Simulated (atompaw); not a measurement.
# Ba: pseudopotential generation

System: barium (Ba, Z = 56), core [Kr] 4d10, reference valence 5s2 5p6 5d0 6s1 6p0 (an ion of charge +1), valence charge 10.
Method: PAW (atompaw) potential, LDA (PW92), scalar-relativistic, made with atompaw 4.2.0.5.

### The input
```
Ba 56
LDA-PW scalarrelativistic loggrid 2001 logderivrange -5 5 251
6 6 5 0 0 0
6 0 1
6 1 0
5 2 0
0 0 0
c
c
c
c
v
v
c
c
c
v
v
c
c
v
2
3.00 2.15 2.70 1.50
n
n
y
0.98
n
custom rrkj vanderbiltortho besselshape
bessel
2.55
3.00
2.05
3.00
3.00
3.00
```

The lines that ask for output files, and the closing END, are left off the end of the input.

Launched with:
```bash
atompaw < Ba.input > Ba.log
```

### Log
```
 Completed calculations for Ba (AE)

 Exchange-correlation type: LDA, Perdew-Wang correlation

 Radial integration grid is logarithmic
 r0 =   1.1975110E-04 h =   6.7060616E-03   n =      2001 rmax =   8.0000000E+01

 Scalar relativistic calculation

 AEatom converged in  25 iterations
   nz     =  56.00
   delta  =       8.154143474661E-17

 All Electron Orbital energies:
  n  l      occupancy      energy
  1  0      2.0000000E+00 -2.7361111E+03
  2  0      2.0000000E+00 -4.3290721E+02
  3  0      2.0000000E+00 -9.1682107E+01
  4  0      2.0000000E+00 -1.8305835E+01
  5  0      2.0000000E+00 -2.9064823E+00
  6  0      1.0000000E+00 -5.7481123E-01
  2  1      6.0000000E+00 -3.8843885E+02
  3  1      6.0000000E+00 -7.7424719E+01
  4  1      6.0000000E+00 -1.3701838E+01
  5  1      6.0000000E+00 -1.8002568E+00
  6  1      0.0000000E+00 -3.7629145E-01
  3  2      1.0000000E+01 -5.6660929E+01
  4  2      1.0000000E+01 -7.0157286E+00
  5  2      0.0000000E+00 -5.3331885E-01

 Total energy
   Total                    :   -16258.21517002345172

 ---
 Completed calculations for Ba (SC)

 Exchange-correlation type: LDA, Perdew-Wang correlation

 Radial integration grid is logarithmic
 r0 =   1.1975110E-04 h =   6.7060616E-03   n =      2001 rmax =   8.0000000E+01

 Scalar relativistic calculation

 SCatom converged in   4 iterations
   nz     =  56.00
   delta  =       4.808199680632E-16

 Valence Electron Orbital energies:
  n  l      occupancy      energy
   5  0      2.0000000E+00 -2.9064823E+00
   6  0      1.0000000E+00 -5.7481123E-01
   5  1      6.0000000E+00 -1.8002568E+00
   6  1      0.0000000E+00 -3.7629145E-01
   5  2      0.0000000E+00 -5.3331885E-01

 Total energy
   Total                    :   -16258.21517005291025
   Valence                  :     -423.01490343526325

 PAW parameters:
       lmax =            2
         rc =    3.0123612551233894
        irc =         1512
   rc_shape =    2.1541696227050999
    rc_vloc =    2.7058680122816385
    rc_core =    1.5097745449714715
   Vloc: truncated form - Vps(r)=A.sin(qr)/r for r<rc
   Projector type: RRKJ pseudization + Vanderbilt ortho.
   Bessel compensation charge shape zeroed at   2.1542E+00

 Number of basis functions     6
 No.   n  nodes  l      Energy         Cp coeff         Occ
  1    5    4    0   -0.2906482E+01  0.2856054E+00  0.2000000E+01
  2    6    5    0   -0.5748112E+00 -0.4548352E+01  0.1000000E+01
  3    5    3    1   -0.1800257E+01 -0.1899010E+01  0.6000000E+01
  4    6    4    1   -0.3762914E+00 -0.7190766E+01  0.0000000E+00
  5    5    2    2   -0.5333188E+00 -0.1248731E+02  0.0000000E+00
  6  999    3    2    0.9800000E+00 -0.3807894E+00  0.0000000E+00

 Eigenvalues of overlap operator (in the basis of projectors):
    1        5.98211076E-02
    2        7.27158752E-02
    3        7.43855912E-02
    4        9.25707608E+00
    5        1.73643977E+01
    6        2.08499341E+01

 Orbital leakage outside PAW augmentation regions
   orb  is_core?  %out_of_sphere
   1 0    T           0.00
   2 0    T          -0.00
   3 0    T          -0.00
   4 0    T           0.00
   5 0    F           1.78
   6 0    F          84.18
   2 1    T           0.00
   3 1    T          -0.00
   4 1    T           0.00
   5 1    F           6.59
   6 1    F          93.20
   3 2    T          -0.00
   4 2    T           0.00
   5 2    F          45.91

 Summary of PAW energies
   Total valence energy     :   -423.01490351749771
   Smooth energy            :     62.29019555092587
   One center               :   -485.30509906842360
   Smooth kinetic           :     18.08772252449248
   Vloc energy              :     37.02941841967058
   Smooth exch-corr         :    -18.84031669857303
   One-center xc            :   -363.22042787275456
```

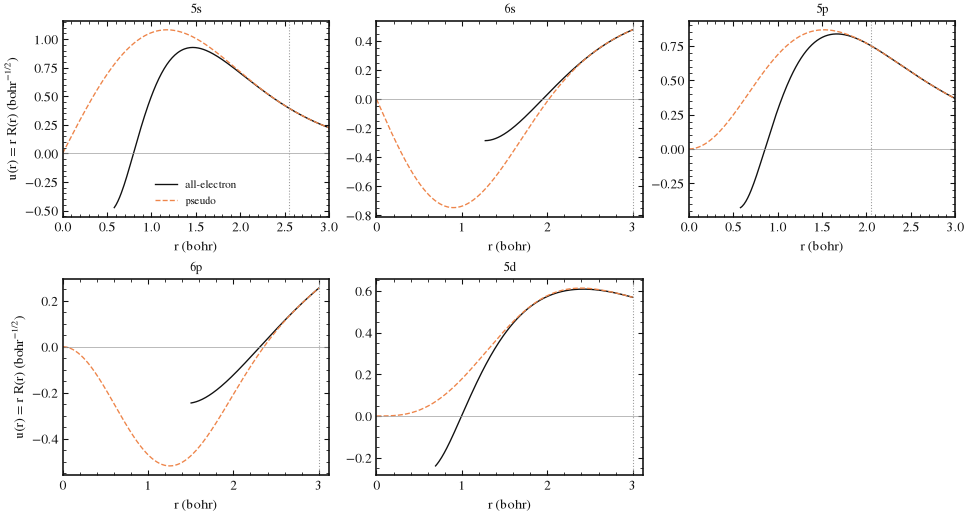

Fig. 1: All-electron valence functions (solid) with their pseudo partners (dashed). Dotted lines mark the matching radii. The innermost oscillations of some all-electron curves aren't drawn. Pseudo-waves: 5s has no node; 6s has a node at about 2.0 bohr; 5p has no node; 6p has a node at about 2.4 bohr; 5d has no node. A node in 6s and 6p is allowed, since a lower shell of the same l is also in the valence.

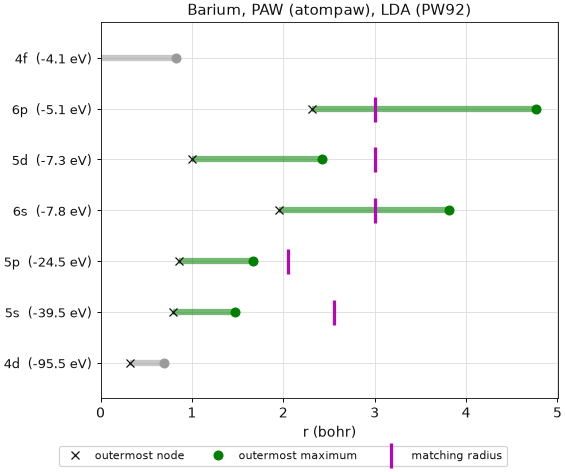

Fig. 2: Outer shells of the all-electron reference atom: each bar runs from the outermost node (or the nucleus) to the outermost maximum of u(r); the tick is the radius chosen for the pseudo-wave. Shells without a tick have no pseudo-wave of their own. Levels, nodes and maxima are from ld1.x, scalar-relativistic.

- Radii against the shells: 5s: 2.55 bohr, outside the maximum; 5p: 2.05 bohr, outside the maximum; 6s: 3.00 bohr, between node and maximum; 5d: 3.00 bohr, outside the maximum; 6p: 3.00 bohr, between node and maximum.

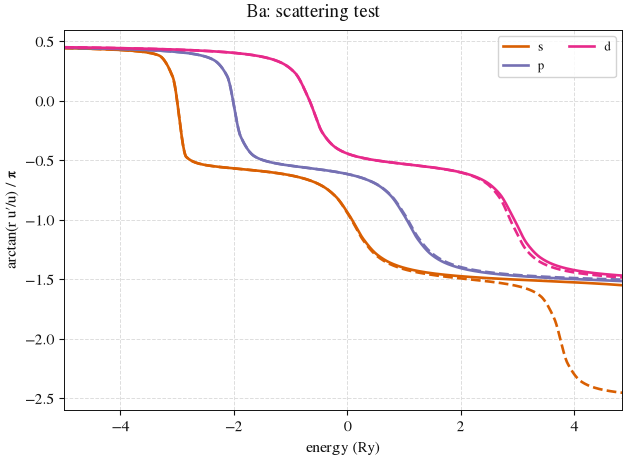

Fig. 3: Unwrapped phase arctan(r u′/u) in units of π against energy, all-electron (solid) and pseudo (dashed); the pseudo phase is matched to the all-electron one at the reference energy. Here u = r R(r).

- First channel to depart above its reference energy: the p channel: its phase error passes 0.05 rad 1.4 Ry above its reference energy, against 2.4 Ry for s.
- Poles, where the radial function vanishes at the test radius: s: all-electron at -2.8 and 2.8 Ry, pseudo at -2.8 and 2.1 Ry; p: all-electron at -1.5 and 4.0 Ry, pseudo at -1.5 and 4.6 Ry; d: all-electron at 0.5 Ry, pseudo at 0.5 Ry.
- Ghost states: Going away from the reference energies, the phases part by more than π/2 in: s at about 3.8 Ry (above its reference energy, pseudo phase lower). Such a step is either a state that only one of the two atoms has or an ordinary level shifted in energy. The separate test gives: no ghost state below the valence levels in the s, p, d, f channels.

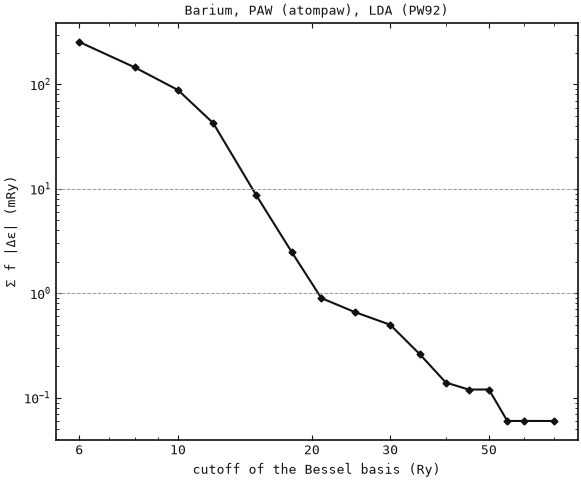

Fig. 4: The pseudo-atom Hamiltonian at the reference potential is diagonalised in spherical Bessel functions (20 bohr box) up to the cutoff. Curve: occupation-weighted sum of the valence levels' distances from their values at 400 Ry.

- Cutoffs for 10 and 1 mRy in the occupation-weighted sum of levels: 15 Ry and 21 Ry, on the ladder of cutoffs that was run.
- Error at 35 Ry: about 0.26 mRy.

### Key numbers

- outcome: generated
- cutoffs needed: 15 Ry and 21 Ry (the cutoffs, on a coarse ladder, from which the occupation-weighted sum of valence levels, in a spherical-Bessel basis at the reference potential, stays within 10 and 1 mRy of its value at 400 Ry); ghost states and empty shells don't enter this sum
- ghost test: no ghost state below the valence levels in the s, p, d, f channels (spherical-Bessel basis up to 400 Ry, 20 bohr box)
- lowest eigenvalue of the overlap operator S in a Bessel basis (separate test): 0.047 (p channel)
- overlap eigenvalues printed by atompaw (projector basis): 0.0598, 0.0727, 0.0744, 9.26, 17.4, 20.8
- share of each valence orbital outside the PAW sphere: 5s 2 %, 6s 84 %, 5p 7 %, 6p 93 %, 5d 46 %
- range over which the phases arctan(r u′/u) at the test radius agree within 0.05 rad (a looser test near the poles than one of phase shifts): s: up to about 1.8 Ry; p: up to about 1.0 Ry; d: up to about 2.5 Ry
- valence energy, all-electron and PAW: −423.0149 and −423.0149 Ry
- hardware: 1 CPU thread, shared host
- wall time: 3.3 s

### Notes

The scattering phases part by more than π/2 and stay apart in s from about 3.8 Ry: a level there is either far displaced or one that only the pseudo-atom has. The overlap operator is close to singular, which makes the set fragile in plane-wave runs.
